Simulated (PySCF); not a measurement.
# doublet SiN2H5Cl+ at 6 levels

Aim: a comparison of 6 runs (UB3LYP/6-31G*, UBHLYP/6-31G*, UCAM-B3LYP/6-31G*, UPBE0/6-31G*, USVWN5/6-31G*, UCCSD(T)/6-31G*) of doublet SiN2H5Cl+. 

Program for the calculation: PySCF 2.14.0.

9 further runs of the same task are left out: 8 that didn't finish, 1 set aside as unsound or not needed.

### Step 1. The system as given

SiN2H5Cl+: 9 atoms, total charge +1, spin state doublet. As SMILES of the parent species, `N[SiH](N)Cl`. Geometry: relaxed at PBE0-D4/def2-TZVP. This is one conformer, not always the lowest. That shape belongs to the parent species and isn't relaxed for this state.

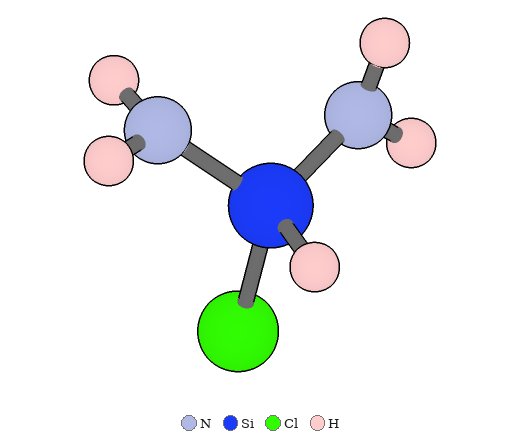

The structure, seen from a chosen angle (nitrogen light blue, silicon blue, chlorine green, hydrogen pink).

### Step 2. The energy at UB3LYP/6-31G(d) (spherical functions) (run 1)

Input file run.py:

```python
from pyscf import gto, dft

molecule = gto.M(
    atom='''
N       -0.509800       1.299800      -0.392000
Si       0.353100      -0.162800      -0.342500
N        0.059300      -0.889800       1.162600
Cl      -0.311800      -1.187600      -2.017200
H       -0.798400       1.704400      -1.266000
H       -0.413900       1.982200       0.341600
H        1.826600      -0.127300      -0.492100
H        0.678600      -1.603400       1.510800
H       -0.883700      -1.015500       1.494800
''',
    basis='6-31g*',
    verbose=3,
    charge=1,
    spin=1,
    max_memory=1860,
)

mf = dft.UKS(molecule, xc='b3lyp')
mf.conv_tol = 1e-10
mf.grids.level = 5
mf.kernel()
if not mf.converged:
    mf = mf.newton().run(mf.mo_coeff, mf.mo_occ)

e_final = mf.e_tot
print('Final energy', e_final)
```

On the command line:

```bash
OMP_NUM_THREADS=1 python run.py
```

What it wrote:

```text
WARN: HOMO -0.319653532374137 >= LUMO -0.319653532374136

converged SCF energy = -861.947329261576  <S^2> = 0.75607201  2S+1 = 2.0060628
Final energy -861.9473292615762
```

Run time: 50 s. Hardware: 1 thread of Arm Neoverse V1, shared host; peak memory 0.41 GiB.

### Step 3. The energy at UBHLYP/6-31G(d) (spherical functions) (run 2)

Input file run.py:

```python
from pyscf import gto, dft

mol = gto.M(
    atom='''
N     -0.963382     2.456266    -0.740773
Si     0.667262    -0.307647    -0.647231
N      0.112061    -1.681478     2.196996
Cl    -0.589217    -2.244239    -3.811956
H     -1.508757     3.220849    -2.392393
H     -0.782158     3.745815     0.645530
H      3.451774    -0.240562    -0.929934
H      1.282368    -3.029987     2.854998
H     -1.669951    -1.919017     2.824763
''',
    spin=1,
    charge=1,
    basis='6-31g*',
    unit='bohr',
    verbose=3,
    max_memory=1860,
)

mf = dft.UKS(mol, xc='bhandhlyp')
mf.conv_tol = 1e-10
mf.grids.level = 5
mf.kernel()
if not mf.converged:
    mf = mf.newton().run(mf.mo_coeff, mf.mo_occ)

e_tot = mf.e_tot
print('E(%s) = %.9f' % ('BHLYP', e_tot))
```

On the command line:

```bash
OMP_NUM_THREADS=1 python run.py
```

What it wrote:

```text
WARN: HOMO -0.321478869265334 >= LUMO -0.321478869265333

converged SCF energy = -861.841843131018  <S^2> = 0.75806553  2S+1 = 2.0080493
E(BHLYP) = -861.841843131
```

Wall time 58 s (1 thread of Arm Neoverse V1, shared host); peak memory 0.41 GiB.

Runs 3 to 5 aren't shown in full; the table further down has their settings and results.

### Step 4. The energy at UCCSD(T)/6-31G(d) (spherical functions) (run 6)

Input file input.py:

```python
from pyscf import gto, cc

mol = gto.Mole()
mol.atom = '''
N   -0.509800   1.299800  -0.392000
Si   0.353100  -0.162800  -0.342500
N    0.059300  -0.889800   1.162600
Cl  -0.311800  -1.187600  -2.017200
H   -0.798400   1.704400  -1.266000
H   -0.413900   1.982200   0.341600
H    1.826600  -0.127300  -0.492100
H    0.678600  -1.603400   1.510800
H   -0.883700  -1.015500   1.494800
'''
mol.charge = 1
mol.max_memory = 1860
mol.verbose = 4
mol.spin = 1
mol.basis = '6-31g*'
mol.build()

hf = mol.UHF()
hf.conv_tol = 1e-10
hf.kernel()
if not hf.converged:
    hf = hf.newton().run(hf.mo_coeff, hf.mo_occ)

mycc = cc.CCSD(hf, frozen=12)
mycc.kernel()
e_t = mycc.ccsd_t()
e_tot = mycc.e_tot + e_t
print('E(%s) = %.9f' % ('CCSD(T)', e_tot))
```

On the command line:

```bash
OMP_NUM_THREADS=1 python input.py
```

What it wrote:

```text
PySCF version 2.14.0

[... 109 lines left out ...]
converged SCF energy = -859.987893910505  <S^2> = 0.76016744  2S+1 = 2.0101417
[... 12 lines left out ...]
Init t2, MP2 energy = -0.491449537782024
[... 38 lines left out ...]
UCCSD converged
[... 2 lines left out ...]
E(CCSD(T)) = -860.541392160
```

Run time: 2 min. Hardware: 1 thread of Arm Neoverse V1, shared host; peak memory 0.72 GiB.

### Step 5. Overview of the runs

| run | level | integration grid | frozen core orbitals | energy (Eh) | HOMO energy (eV) | LUMO energy (eV) | ⟨S²⟩ | wall time |
| --- | --- | --- | --- | --- | --- | --- | --- | --- |
| 1 | UB3LYP/6-31G* (spherical functions) | 5 | – | -861.947329 | -13.11 | -11.99 | 0.756 | 50 s |
| 2 | UBHLYP/6-31G* (spherical functions) | 5 | – | -861.841843 | -14.12 | -11.03 | 0.758 | 58 s |
| 3 | UCAM-B3LYP/6-31G* (spherical functions) | 5 | – | -861.867169 | -14.34 | -11.06 | 0.764 | 80 s |
| 4 | UPBE0/6-31G* (spherical functions) | 5 | – | -861.510155 | -13.28 | -11.88 | 0.757 | 48 s |
| 5 | USVWN5/6-31G* (spherical functions) | 5 | – | -858.355410 | -12.58 | -12.51 | 0.752 | 44 s |
| 6 | UCCSD(T)/6-31G* (spherical functions) | – | 12 | -860.541392 | -16.24 | -6.99 | 0.760 | 2 min |

### Step 6. Outcome

| quantity | value |
| --- | --- |
| run 6: total energy | -860.54139 Eh |
| run 6: HOMO energy (Hartree–Fock orbitals) (highest over α and β) | -16.24 eV |
| run 6: LUMO energy (Hartree–Fock orbitals) (lowest over α and β) | -6.99 eV |
| run 6: correlation energy (12 core orbitals frozen) | -553.5 mEh |
| run 6: (T) correction | -12.08 mEh |
| run 6: ⟨S²⟩ of the reference determinant | 0.760 |
| run 6: T1 diagnostic | 0.022 |

Totals of different functionals can't be ranked against each other. All runs together took 6.6 min, the longest 2 min.
